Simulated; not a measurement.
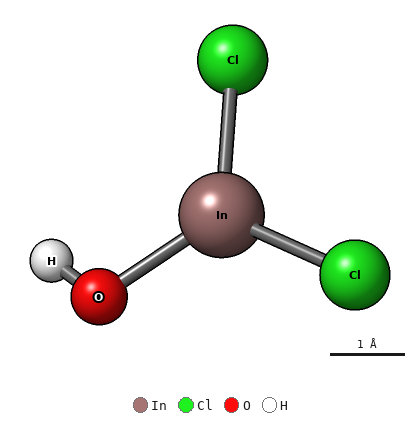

**Figure 1.** The input geometry (ball-and-stick view, seen at a tilt). Sticks mark near contacts. Bond lengths as drawn: Cl–In 2.34 to 2.36 Å, H–O 0.98 Å and In–O 2.01 Å.

Molecular dynamics, with input and output: InHCl₂O (part 1 of 3)

- system: InHCl₂O
- method: RKS PBE-D4/def2-SVP

It belongs to a series of runs on one base structure; here: dynamics from the start.

### Input
```yaml
crystal:
  periodic: [false, false, false]
  atoms:
    - { symbol: In, position_ang: [0.055413, -0.107944, -0.050277] }
    - { symbol: Cl, position_ang: [-0.038846, -0.076376, 2.302902] }
    - { symbol: Cl, position_ang: [2.112957, 0.16796, -1.132415] }
    - { symbol: O, position_ang: [-1.606458, -0.366578, -1.145785] }
    - { symbol: H, position_ang: [-2.366366, -0.463762, -0.535925] }
basis:
  gaussian: { orbitals: def2-SVP }
hamiltonian:
  xc: pbe
  dispersion: d4
md:
  timestep: 0.5
  n_steps: 150
  ensemble: nvt_langevin
  temperature: 500.0
  initial_velocities: maxwell_boltzmann
  seed: 288622
  friction: 0.02
```

Machine: 2 threads of AMD EPYC (Zen 5), 32 GiB of memory available, shared host.

Launched with:
```bash
dft run input.yaml --threads 2 --pin off --max-ram 3072MiB --backend cpu --events-out ev --progress --plain --runs-dir out
```

### Output
```
Engine: dft, x86_64-unknown-linux-gnu
Functional definition: PBE
  parameter kappa = 0.804
  parameter beta = 0.06672455060314922
  exchange = pbe_x(kappa = kappa, mu = beta*pi^2/3)
  correlation = pbe_c(beta = beta)
907 factors; their error is unknown
mean field evaluation 1: about -32255.6223 eV, gradient 6.3e1 eV
mean field evaluation 2: about -32131.5526 eV, gradient 1.8e2 eV
mean field evaluation 4: about -32262.1420 eV, gradient 2.2e1 eV
mean field evaluation 8: about -32263.5215 eV, gradient 2.4e-1 eV
mean field evaluation 16: about -32263.4840 eV, gradient 1.4e-3 eV
mean field -32263.48399867 eV, -1185.6611679763 hartree, gradient 4.6e-5 eV, S^2 0.000000; 0 other end points of the search recorded, 0 dependent functions left out
the calculation of the forces begins
reference -32263.48404374 eV, -1185.6611696327 hartree; 32, 32 occupied and 49, 49 virtual orbitals, 907 factors
md step     0: t =     0.00 fs  T =   400.0 K  F+E_penalty+E_count = -32263.60586140 eV  E_kin = 0.258520 eV  (27 SCF iters)
these checks for a lower state are left out or cut short: starts, cluster_reference, orbital_swaps, neighbouring_geometries, increment
907 factors; their error is unknown
mean field -32263.48320795 eV, -1185.6611389180 hartree, gradient 2.6e-5 eV, S^2 0.000000; 0 other end points of the search recorded, 0 dependent functions left out
the calculation of the forces begins
reference -32263.48325302 eV, -1185.6611405741 hartree; 32, 32 occupied and 49, 49 virtual orbitals, 907 factors
md step     1: t =     0.50 fs  T =   413.3 K  F+E_penalty+E_count = -32263.60523784 eV  E_kin = 0.267089 eV  (27 SCF iters)
[... from here on the SCF iterations and repeated set-up lines of each step are left out, up to the last step ...]
md step     2: t =     1.00 fs  T =   367.8 K  F+E_penalty+E_count = -32263.60335928 eV  E_kin = 0.237681 eV  (27 SCF iters)
md step     3: t =     1.50 fs  T =   365.7 K  F+E_penalty+E_count = -32263.59999134 eV  E_kin = 0.236321 eV  (27 SCF iters)
md step     4: t =     2.00 fs  T =   367.6 K  F+E_penalty+E_count = -32263.59530878 eV  E_kin = 0.237548 eV  (28 SCF iters)
md step     5: t =     2.50 fs  T =   365.6 K  F+E_penalty+E_count = -32263.59005099 eV  E_kin = 0.236293 eV  (28 SCF iters)
md step     6: t =     3.00 fs  T =   338.4 K  F+E_penalty+E_count = -32263.58481708 eV  E_kin = 0.218702 eV  (28 SCF iters)
md step     7: t =     3.50 fs  T =   331.7 K  F+E_penalty+E_count = -32263.57964836 eV  E_kin = 0.214385 eV  (28 SCF iters)
md step     8: t =     4.00 fs  T =   407.3 K  F+E_penalty+E_count = -32263.57374907 eV  E_kin = 0.263210 eV  (28 SCF iters)
md step     9: t =     4.50 fs  T =   443.8 K  F+E_penalty+E_count = -32263.56596205 eV  E_kin = 0.286809 eV  (27 SCF iters)
md step    10: t =     5.00 fs  T =   406.8 K  F+E_penalty+E_count = -32263.55716405 eV  E_kin = 0.262895 eV  (28 SCF iters)
md step    11: t =     5.50 fs  T =   446.0 K  F+E_penalty+E_count = -32263.54889464 eV  E_kin = 0.288276 eV  (28 SCF iters)
md step    12: t =     6.00 fs  T =   430.0 K  F+E_penalty+E_count = -32263.54148709 eV  E_kin = 0.277931 eV  (27 SCF iters)
md step    13: t =     6.50 fs  T =   392.5 K  F+E_penalty+E_count = -32263.53399293 eV  E_kin = 0.253655 eV  (27 SCF iters)
md step    14: t =     7.00 fs  T =   378.9 K  F+E_penalty+E_count = -32263.52623818 eV  E_kin = 0.244878 eV  (27 SCF iters)
md step    15: t =     7.50 fs  T =   345.8 K  F+E_penalty+E_count = -32263.51767812 eV  E_kin = 0.223470 eV  (27 SCF iters)
md step    16: t =     8.00 fs  T =   274.4 K  F+E_penalty+E_count = -32263.50960337 eV  E_kin = 0.177334 eV  (28 SCF iters)
md step    17: t =     8.50 fs  T =   279.1 K  F+E_penalty+E_count = -32263.50268399 eV  E_kin = 0.180363 eV  (28 SCF iters)
md step    18: t =     9.00 fs  T =   291.3 K  F+E_penalty+E_count = -32263.49579866 eV  E_kin = 0.188252 eV  (28 SCF iters)
md step    19: t =     9.50 fs  T =   299.7 K  F+E_penalty+E_count = -32263.48901128 eV  E_kin = 0.193716 eV  (27 SCF iters)
md step    20: t =    10.00 fs  T =   293.6 K  F+E_penalty+E_count = -32263.48244023 eV  E_kin = 0.189768 eV  (28 SCF iters)
md step    21: t =    10.50 fs  T =   252.4 K  F+E_penalty+E_count = -32263.47731489 eV  E_kin = 0.163137 eV  (28 SCF iters)
md step    22: t =    11.00 fs  T =   232.9 K  F+E_penalty+E_count = -32263.47420277 eV  E_kin = 0.150496 eV  (28 SCF iters)
md step    23: t =    11.50 fs  T =   190.5 K  F+E_penalty+E_count = -32263.47289808 eV  E_kin = 0.123097 eV  (29 SCF iters)
md step    24: t =    12.00 fs  T =   171.8 K  F+E_penalty+E_count = -32263.47351220 eV  E_kin = 0.111012 eV  (28 SCF iters)
md step    25: t =    12.50 fs  T =   203.0 K  F+E_penalty+E_count = -32263.47448775 eV  E_kin = 0.131199 eV  (28 SCF iters)
md step    26: t =    13.00 fs  T =   173.5 K  F+E_penalty+E_count = -32263.47530317 eV  E_kin = 0.112102 eV  (28 SCF iters)
md step    27: t =    13.50 fs  T =   226.7 K  F+E_penalty+E_count = -32263.47689553 eV  E_kin = 0.146521 eV  (28 SCF iters)
md step    28: t =    14.00 fs  T =   271.4 K  F+E_penalty+E_count = -32263.47967351 eV  E_kin = 0.175429 eV  (28 SCF iters)
md step    29: t =    14.50 fs  T =   253.8 K  F+E_penalty+E_count = -32263.48338878 eV  E_kin = 0.164036 eV  (28 SCF iters)
md step    30: t =    15.00 fs  T =   208.1 K  F+E_penalty+E_count = -32263.48825340 eV  E_kin = 0.134474 eV  (28 SCF iters)
md step    31: t =    15.50 fs  T =   247.5 K  F+E_penalty+E_count = -32263.49406249 eV  E_kin = 0.159979 eV  (28 SCF iters)
md step    32: t =    16.00 fs  T =   302.9 K  F+E_penalty+E_count = -32263.50101388 eV  E_kin = 0.195778 eV  (27 SCF iters)
md step    33: t =    16.50 fs  T =   311.6 K  F+E_penalty+E_count = -32263.50776049 eV  E_kin = 0.201384 eV  (27 SCF iters, 3 dispersion substeps)
md step    34: t =    17.00 fs  T =   346.0 K  F+E_penalty+E_count = -32263.51234599 eV  E_kin = 0.223617 eV  (27 SCF iters, 3 dispersion substeps)
md step    35: t =    17.50 fs  T =   378.0 K  F+E_penalty+E_count = -32263.51649707 eV  E_kin = 0.244329 eV  (27 SCF iters, 3 dispersion substeps)
md step    36: t =    18.00 fs  T =   410.3 K  F+E_penalty+E_count = -32263.52194944 eV  E_kin = 0.265156 eV  (27 SCF iters, 3 dispersion substeps)
md step    37: t =    18.50 fs  T =   463.8 K  F+E_penalty+E_count = -32263.52923544 eV  E_kin = 0.299736 eV  (27 SCF iters, 3 dispersion substeps)
md step    38: t =    19.00 fs  T =   527.8 K  F+E_penalty+E_count = -32263.53703925 eV  E_kin = 0.341114 eV  (27 SCF iters, 3 dispersion substeps)
md step    39: t =    19.50 fs  T =   560.0 K  F+E_penalty+E_count = -32263.54506145 eV  E_kin = 0.361957 eV  (27 SCF iters, 3 dispersion substeps)
md step    40: t =    20.00 fs  T =   602.1 K  F+E_penalty+E_count = -32263.55157968 eV  E_kin = 0.389106 eV  (27 SCF iters, 3 dispersion substeps)
md step    41: t =    20.50 fs  T =   541.7 K  F+E_penalty+E_count = -32263.55497132 eV  E_kin = 0.350114 eV  (27 SCF iters, 3 dispersion substeps)
md step    42: t =    21.00 fs  T =   579.2 K  F+E_penalty+E_count = -32263.55609770 eV  E_kin = 0.374350 eV  (27 SCF iters, 3 dispersion substeps)
md step    43: t =    21.50 fs  T =   606.6 K  F+E_penalty+E_count = -32263.55588202 eV  E_kin = 0.392073 eV  (27 SCF iters, 3 dispersion substeps)
md step    44: t =    22.00 fs  T =   621.2 K  F+E_penalty+E_count = -32263.55430774 eV  E_kin = 0.401491 eV  (27 SCF iters, 3 dispersion substeps)
md step    45: t =    22.50 fs  T =   664.8 K  F+E_penalty+E_count = -32263.55025953 eV  E_kin = 0.429634 eV  (27 SCF iters, 3 dispersion substeps)
md step    46: t =    23.00 fs  T =   636.6 K  F+E_penalty+E_count = -32263.54318166 eV  E_kin = 0.411444 eV  (27 SCF iters, 3 dispersion substeps)
md step    47: t =    23.50 fs  T =   693.1 K  F+E_penalty+E_count = -32263.53362916 eV  E_kin = 0.447940 eV  (27 SCF iters, 3 dispersion substeps)
md step    48: t =    24.00 fs  T =   650.4 K  F+E_penalty+E_count = -32263.52260566 eV  E_kin = 0.420382 eV  (27 SCF iters, 3 dispersion substeps)
md step    49: t =    24.50 fs  T =   678.3 K  F+E_penalty+E_count = -32263.51033525 eV  E_kin = 0.438408 eV  (27 SCF iters, 3 dispersion substeps)
md step    50: t =    25.00 fs  T =   660.5 K  F+E_penalty+E_count = -32263.49632846 eV  E_kin = 0.426894 eV  (27 SCF iters, 3 dispersion substeps)
md step    51: t =    25.50 fs  T =   628.8 K  F+E_penalty+E_count = -32263.48032349 eV  E_kin = 0.406419 eV  (27 SCF iters, 3 dispersion substeps)
md step    52: t =    26.00 fs  T =   584.2 K  F+E_penalty+E_count = -32263.46291999 eV  E_kin = 0.377572 eV  (27 SCF iters, 3 dispersion substeps)
md step    53: t =    26.50 fs  T =   533.7 K  F+E_penalty+E_count = -32263.44458793 eV  E_kin = 0.344913 eV  (28 SCF iters, 3 dispersion substeps)
md step    54: t =    27.00 fs  T =   531.7 K  F+E_penalty+E_count = -32263.42548491 eV  E_kin = 0.343642 eV  (28 SCF iters, 3 dispersion substeps)
md step    55: t =    27.50 fs  T =   480.5 K  F+E_penalty+E_count = -32263.40726904 eV  E_kin = 0.310571 eV  (28 SCF iters, 3 dispersion substeps)
md step    56: t =    28.00 fs  T =   498.2 K  F+E_penalty+E_count = -32263.39036280 eV  E_kin = 0.321981 eV  (29 SCF iters, 3 dispersion substeps)
md step    57: t =    28.50 fs  T =   450.4 K  F+E_penalty+E_count = -32263.37442588 eV  E_kin = 0.291087 eV  (28 SCF iters, 3 dispersion substeps)
md step    58: t =    29.00 fs  T =   393.9 K  F+E_penalty+E_count = -32263.36124189 eV  E_kin = 0.254584 eV  (28 SCF iters, 3 dispersion substeps)
md step    59: t =    29.50 fs  T =   407.9 K  F+E_penalty+E_count = -32263.35245908 eV  E_kin = 0.263644 eV  (28 SCF iters, 3 dispersion substeps)
md step    60: t =    30.00 fs  T =   409.4 K  F+E_penalty+E_count = -32263.34812684 eV  E_kin = 0.264591 eV  (28 SCF iters, 3 dispersion substeps)
md step    61: t =    30.50 fs  T =   400.4 K  F+E_penalty+E_count = -32263.34679638 eV  E_kin = 0.258757 eV  (28 SCF iters, 3 dispersion substeps)
md step    62: t =    31.00 fs  T =   415.4 K  F+E_penalty+E_count = -32263.34837239 eV  E_kin = 0.268498 eV  (28 SCF iters, 3 dispersion substeps)
md step    63: t =    31.50 fs  T =   419.8 K  F+E_penalty+E_count = -32263.35419329 eV  E_kin = 0.271309 eV  (28 SCF iters, 3 dispersion substeps)
md step    64: t =    32.00 fs  T =   457.0 K  F+E_penalty+E_count = -32263.36395586 eV  E_kin = 0.295336 eV  (28 SCF iters, 3 dispersion substeps)
md step    65: t =    32.50 fs  T =   524.4 K  F+E_penalty+E_count = -32263.37852491 eV  E_kin = 0.338925 eV  (28 SCF iters, 3 dispersion substeps)
md step    66: t =    33.00 fs  T =   561.9 K  F+E_penalty+E_count = -32263.39803121 eV  E_kin = 0.363124 eV  (28 SCF iters, 3 dispersion substeps)
md step    67: t =    33.50 fs  T =   561.7 K  F+E_penalty+E_count = -32263.41859705 eV  E_kin = 0.363041 eV  (28 SCF iters, 3 dispersion substeps)
md step    68: t =    34.00 fs  T =   600.5 K  F+E_penalty+E_count = -32263.43897368 eV  E_kin = 0.388125 eV  (29 SCF iters, 3 dispersion substeps)
md step    69: t =    34.50 fs  T =   594.6 K  F+E_penalty+E_count = -32263.46039524 eV  E_kin = 0.384297 eV  (27 SCF iters, 3 dispersion substeps)
md step    70: t =    35.00 fs  T =   572.3 K  F+E_penalty+E_count = -32263.48200239 eV  E_kin = 0.369906 eV  (27 SCF iters, 3 dispersion substeps)
md step    71: t =    35.50 fs  T =   617.4 K  F+E_penalty+E_count = -32263.50292916 eV  E_kin = 0.399016 eV  (27 SCF iters, 3 dispersion substeps)
md step    72: t =    36.00 fs  T =   615.5 K  F+E_penalty+E_count = -32263.52316038 eV  E_kin = 0.397829 eV  (27 SCF iters, 3 dispersion substeps)
md step    73: t =    36.50 fs  T =   711.9 K  F+E_penalty+E_count = -32263.54121149 eV  E_kin = 0.460108 eV  (27 SCF iters, 3 dispersion substeps)
md step    74: t =    37.00 fs  T =   776.5 K  F+E_penalty+E_count = -32263.55619512 eV  E_kin = 0.501839 eV  (27 SCF iters, 3 dispersion substeps)
md step    75: t =    37.50 fs  T =   786.8 K  F+E_penalty+E_count = -32263.56755020 eV  E_kin = 0.508536 eV  (27 SCF iters, 3 dispersion substeps)
md step    76: t =    38.00 fs  T =   811.7 K  F+E_penalty+E_count = -32263.57502548 eV  E_kin = 0.524595 eV  (27 SCF iters, 3 dispersion substeps)
md step    77: t =    38.50 fs  T =   868.0 K  F+E_penalty+E_count = -32263.57843678 eV  E_kin = 0.561014 eV  (27 SCF iters, 3 dispersion substeps)
md step    78: t =    39.00 fs  T =   910.1 K  F+E_penalty+E_count = -32263.57740971 eV  E_kin = 0.588222 eV  (27 SCF iters, 3 dispersion substeps)
md step    79: t =    39.50 fs  T =   917.3 K  F+E_penalty+E_count = -32263.57261780 eV  E_kin = 0.592845 eV  (27 SCF iters, 3 dispersion substeps)
md step    80: t =    40.00 fs  T =   856.8 K  F+E_penalty+E_count = -32263.56500205 eV  E_kin = 0.553782 eV  (27 SCF iters, 3 dispersion substeps)
md step    81: t =    40.50 fs  T =   912.5 K  F+E_penalty+E_count = -32263.55444462 eV  E_kin = 0.589767 eV  (27 SCF iters, 3 dispersion substeps)
md step    82: t =    41.00 fs  T =   848.4 K  F+E_penalty+E_count = -32263.54073075 eV  E_kin = 0.548326 eV  (27 SCF iters, 3 dispersion substeps)
md step    83: t =    41.50 fs  T =   725.7 K  F+E_penalty+E_count = -32263.52449053 eV  E_kin = 0.469028 eV  (27 SCF iters, 3 dispersion substeps)
md step    84: t =    42.00 fs  T =   729.1 K  F+E_penalty+E_count = -32263.50594440 eV  E_kin = 0.471187 eV  (27 SCF iters, 3 dispersion substeps)
md step    85: t =    42.50 fs  T =   653.9 K  F+E_penalty+E_count = -32263.48857120 eV  E_kin = 0.422646 eV  (27 SCF iters, 3 dispersion substeps)
md step    86: t =    43.00 fs  T =   635.0 K  F+E_penalty+E_count = -32263.47272689 eV  E_kin = 0.410427 eV  (27 SCF iters, 3 dispersion substeps)
md step    87: t =    43.50 fs  T =   564.8 K  F+E_penalty+E_count = -32263.45938516 eV  E_kin = 0.365032 eV  (27 SCF iters, 3 dispersion substeps)
md step    88: t =    44.00 fs  T =   516.9 K  F+E_penalty+E_count = -32263.44818777 eV  E_kin = 0.334094 eV  (27 SCF iters, 3 dispersion substeps)
md step    89: t =    44.50 fs  T =   460.3 K  F+E_penalty+E_count = -32263.43707338 eV  E_kin = 0.297471 eV  (28 SCF iters, 3 dispersion substeps)
md step    90: t =    45.00 fs  T =   452.5 K  F+E_penalty+E_count = -32263.42696220 eV  E_kin = 0.292464 eV  (28 SCF iters, 3 dispersion substeps)
md step    91: t =    45.50 fs  T =   376.2 K  F+E_penalty+E_count = -32263.41832092 eV  E_kin = 0.243161 eV  (28 SCF iters, 3 dispersion substeps)
md step    92: t =    46.00 fs  T =   372.7 K  F+E_penalty+E_count = -32263.41019810 eV  E_kin = 0.240903 eV  (28 SCF iters, 3 dispersion substeps)
md step    93: t =    46.50 fs  T =   397.3 K  F+E_penalty+E_count = -32263.40161740 eV  E_kin = 0.256787 eV  (28 SCF iters, 3 dispersion substeps)
md step    94: t =    47.00 fs  T =   415.6 K  F+E_penalty+E_count = -32263.39363302 eV  E_kin = 0.268630 eV  (28 SCF iters, 3 dispersion substeps)
md step    95: t =    47.50 fs  T =   384.9 K  F+E_penalty+E_count = -32263.38668020 eV  E_kin = 0.248785 eV  (28 SCF iters, 3 dispersion substeps)
```

Time and hardware: the PBE-D4/def2-SVP dynamics run behind this (5 atoms in its input) took 62 s of wall time on 2 threads of AMD EPYC 9R45 (Zen 5). The machine was shared, and the program was a development build.
